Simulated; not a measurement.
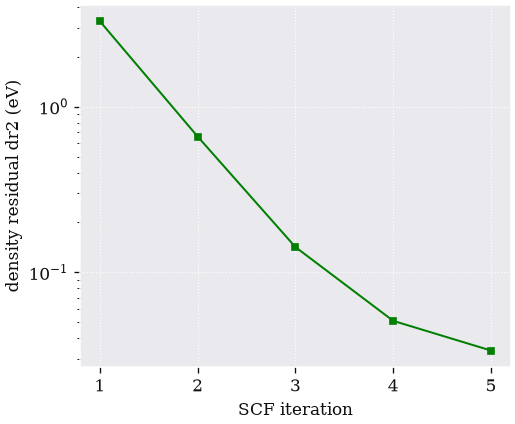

The plot shows the SCF iterations of a calculation: density residual dr2.

EuTe2 (3 atoms in the cell), run with an electronic-structure code.

```
crystal:
  lattice:
    - [2.711178275703, 1.565299507298, 4.4196066627]
    - [-2.711178275703, 1.565299507298, 4.4196066627]
    - [0.0, -3.130599014596, 4.4196066627]
  atoms:
    - { symbol: Eu, position: [0.0, 0.0, 0.0], spin: 6.0, spin_axis: [0, 0, 1] }
    - { symbol: Te, position: [0.2499171022, 0.2499171022, 0.2499171022] }
    - { symbol: Te, position: [0.7500828978, 0.7500828978, 0.7500828978] }
basis:
  ecutwfc: 420
  ecutrho_ratio: 4
kpoints:
  mp_grid: { grid: [8, 8, 8] }
hamiltonian:
  xc: pbe
  hubbard: { sites: [{ species: Eu, l: f, u_eff: 6.0 }] }
  dispersion: d4
  pseudopotentials: { kind: paw_fr }
scf:
  occupations: { method: cold, width: 0.005 }
output:
  forces: true
  stress: true
magnetization:
  noncollinear: true
  spin_orbit: true
```

Launched with:
```bash
dft run input.yaml --threads 2 --pin off --max-ram 2662MiB --backend cpu --events-out ev --progress --plain --runs-dir out
```

### How did this run end?

It was still iterating, at step 5, when the time limit ended it. The residual is still falling at the last step (down to 0.03).

### Read the residual at the first and at the last step drawn.

It starts near 3 and ends near 0.03 eV.

Run time: the run behind this (3 atoms in its input) was stopped at its time limit after 44 s of wall time on 2 threads of Arm Neoverse V1, with a peak memory of 1.5 GiB. The host was shared with other jobs. The program was a development build.
